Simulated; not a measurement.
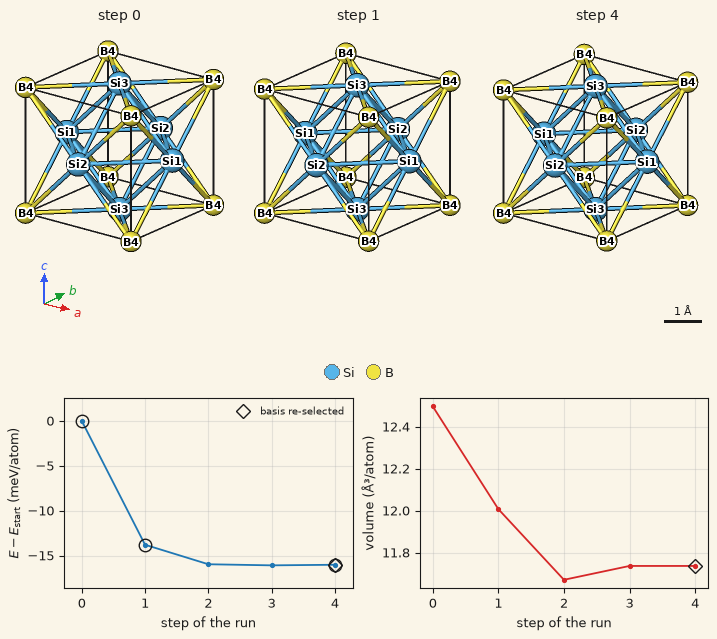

Frames of a relaxation of crystalline Si3B (built on the Cu3Au (L1_2)_221 type) (coarse preliminary run), marked on the history of the run. A ball-and-stick model of the cell of the calculation, seen from a free direction.

Case: Cu3Au (L1_2) type (Pm-3m, No. 221).

These are results of DFT r2SCAN, scalar-relativistic, plane waves, PAW, not measurements.

Input file:
```yaml
crystal:
  lattice:
    - [3.6837081016, 0.0, 0.0]
    - [0.0, 3.6837081016, 0.0]
    - [0.0, 0.0, 3.6837081016]
  atoms:
    - { symbol: Si, position: [0.0, 0.5, 0.5] }
    - { symbol: Si, position: [0.5, 0.0, 0.5] }
    - { symbol: Si, position: [0.5, 0.5, 0.0] }
    - { symbol: B, position: [0.0, 0.0, 0.0] }
basis:
  ecutwfc: 500
kpoints:
  mp_grid: { grid: [6, 6, 6] }
hamiltonian:
  xc: r2scan
scf:
  occupations: { method: gaussian, width: 0.1 }
  lower_state_search: "off"
output:
  forces: true
  stress: true
  eigenvalues: true
relax:
  adjacent_minimum: "off"
  f_tol: 0.04
  max_steps: 70
  cell: { stress_tol: 0.4 }
```

Command:
```bash
dft run input.yaml --threads 1 --pin off --max-ram 2560MiB --backend cpu --events-out ev --progress --plain --runs-dir out
```

What happens along the run?

No atom moves by more than 0.005 Å relative to the cell. The volume changes by −6.1 %, with a = b = c 3.684 → 3.607 Å (−2.1 %). Near-neighbour distances that change, for instance: Si1–Si2 2.605 → 2.551 Å, Si1–B4 2.605 → 2.551 Å. The space group stays Pm-3m (No. 221). Over 3 accepted moves (4 points after the start) the energy falls by 16.0 meV per atom. All forces vanish by symmetry, so only the cell relaxes. The pressure goes from −6.13 to −0.03 GPa. The SCF was repeated once at an unchanged geometry on a basis and grid sized afresh for the cell, which shifted the energy by 0.1 meV per atom at most. The run took 14 s on 1 thread of Arm Neoverse V1, on a shared host, peak memory 0.38 GiB. Energy changes below include the shifts from bases selected anew. From step 0 to 1: volume −3.9 %, energy −13.8 meV per atom. From step 1 to 4: volume −2.3 %, energy −2.2 meV per atom.

| step | E − E(0), meV/atom | pressure, GPa | volume, Å³/atom | note |
| --- | --- | --- | --- | --- |
| 0 | 0.00 | -6.13 | 12.497 |  |
| 1 | -13.80 | -2.60 | 12.007 |  |
| 2 | -15.97 | 0.65 | 11.671 |  |
| 3 | -16.09 | -0.03 | 11.737 |  |
| 4 | -16.03 | -0.03 | 11.737 | same geometry, new basis |
